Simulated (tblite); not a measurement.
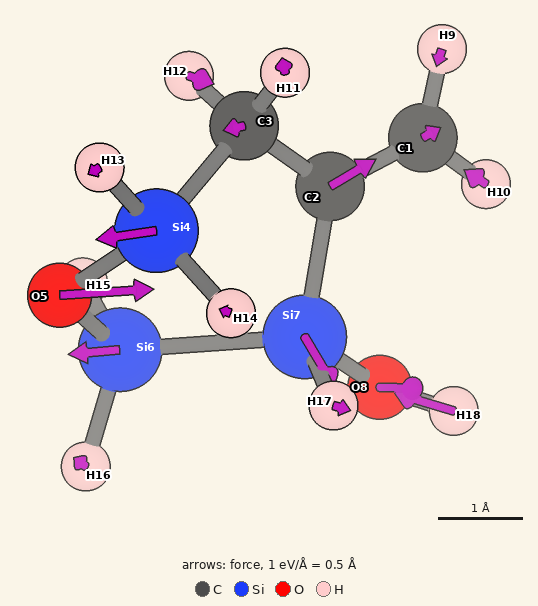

Starting geometry of C₃H₁₀O₂Si₃ with the computed forces as purple arrows. Style: ball-and-stick. Shown at a tilt.

Method: GFN2-xTB geometry optimisation, gas phase (tblite). 

Question: What follows when this structure is relaxed?

Answer: It isn't relaxed: the largest force vector, on O8, is 2.40 eV/Å. The final displacements have little in common with the starting forces (cosine between the two patterns 0.15). The energy falls by 1.116 eV in 156 geometry steps. H18 moves most after the best rigid fit: 2.75 Å. Largest moves by element: H 2.75 Å, O 1.70 Å, C 1.44 Å, Si 0.72 Å. Near-neighbour distances that change, for instance: Si4–Si7 2.997 → 3.634 Å, Si4–O5 1.703 → 1.623 Å, O5–Si6 1.721 → 1.643 Å, Si7–O8 1.699 → 1.637 Å. Among the angles between lasting bonds that change: Si4–O5–Si6 111.2° → 140.1°, Si7–O8–H18 106.2° → 121.9°, Si6–Si7–H17 108.4° → 119.1°. Among other motions, torsion angles change about C2–Si7 by about 90°, Si6–Si7 by about 60°, C2–C3 by about 55°. The run took 2.7 s on 1 thread of Arm Neoverse N1, with other jobs on the host.
